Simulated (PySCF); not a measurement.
# In: atomic calculation

System: In, configuration 1s2 2s2 2p6 3s2 3p6 3d10 4s2 4p6 4d10 5s1 5p1 6s1, multiplicity 4.
Method: unrestricted PBE0, aug-cc-pV5Z-PP with ECP28, scalar-relativistic core potential (PySCF).

Results in brief:

- outcome: converged
- total energy (valence electrons, under a core potential): −189.819451 hartree
- ⟨S²⟩: 3.751
- ⟨L²⟩: 2.09
- SCF iterations: 8
- hardware: 1 CPU thread, shared host
- CPU time: 8.5 s (integrals apart)

Remarks:

The driver held the occupations shell by shell, and empty p levels lie below the filled 6s. This is not the ground configuration of the species.

Input file:
```python
from pyscf import gto, scf, dft, mp, cc
mol = gto.M(atom="In 0 0 0", charge=0, spin=3, symmetry="D2h",
            basis="aug-cc-pV5Z-PP",
            ecp="aug-cc-pV5Z-PP")
mf = dft.UKS(mol, xc="PBE0")
mf.irrep_nelec = {'Ag': (5, 3), 'B1g': (1, 1), 'B2g': (1, 1), 'B3g': (1, 1), 'B1u': (1, 1), 'B2u': (2, 1), 'B3u': (1, 1)}
mf.kernel()
```

The script is an equivalent of what the driver set up; the driver started from orbitals of its own, so the log can be shorter than this script's would be, and it computed the properties (radii, ⟨L²⟩, response) afterwards. It held the occupations shell by shell, which the script's counts by irreducible representation don't always enforce.

The program's output (extracts):
```
damping factor = 0
level_shift factor = 0
DIIS = <class 'pyscf.scf.diis.CDIIS'>
diis_start_cycle = 1
diis_space = 10
diis_damp = 0
SCF conv_tol = 1e-09
SCF conv_tol_grad = None
number electrons alpha = 12  beta = 9
XC functionals = PBE0
    C. Adamo and V. Barone.,  J. Chem. Phys. 110, 6158 (1999)
    M. Ernzerhof and G. E. Scuseria.,  J. Chem. Phys. 110, 5029 (1999)
cycle= 1 E= -189.81882587084  delta_E= -0.00636  |g|= 0.0431  |ddm|= 1.05
cycle= 2 E= -189.819088701748  delta_E= -0.000263  |g|= 0.0377  |ddm|= 0.375
cycle= 3 E= -189.819399877158  delta_E= -0.000311  |g|= 0.00215  |ddm|= 0.131
cycle= 4 E= -189.819438381289  delta_E= -3.85e-05  |g|= 0.000742  |ddm|= 0.0831
cycle= 5 E= -189.819450303956  delta_E= -1.19e-05  |g|= 0.00019  |ddm|= 0.0385
cycle= 6 E= -189.819451027159  delta_E= -7.23e-07  |g|= 3.26e-05  |ddm|= 0.00817
cycle= 7 E= -189.81945104176  delta_E= -1.46e-08  |g|= 6.11e-06  |ddm|= 0.00248
cycle= 8 E= -189.819451042072  delta_E= -3.12e-10  |g|= 8.33e-07  |ddm|= 0.000533
converged SCF energy = -189.819451042072  <S^2> = 3.7513333  2S+1 = 4.0006666
```

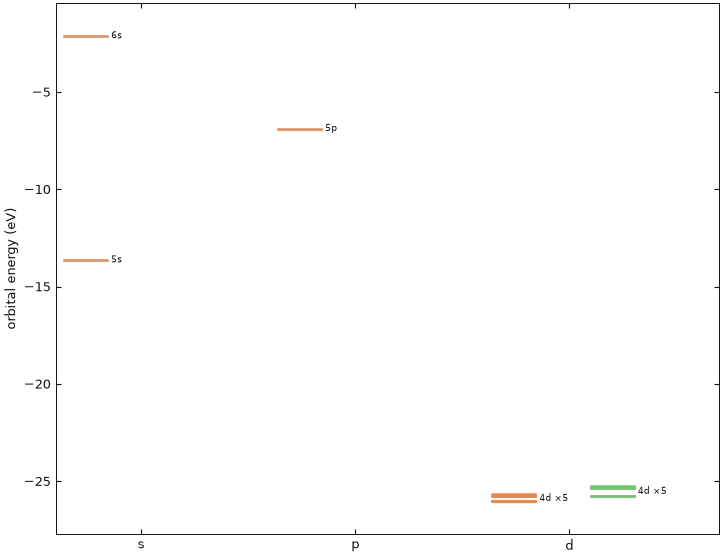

*Orbital energies of the mean field, from the top down to −26.0 eV, by angular momentum, α spin at the left of each column and β at the right; ×n counts the orbitals under one label. Empty levels that the record names by l alone aren't drawn.*

The highest filled orbital is 6s α at −2.12 eV, the lowest empty one s β at −9.53 eV.
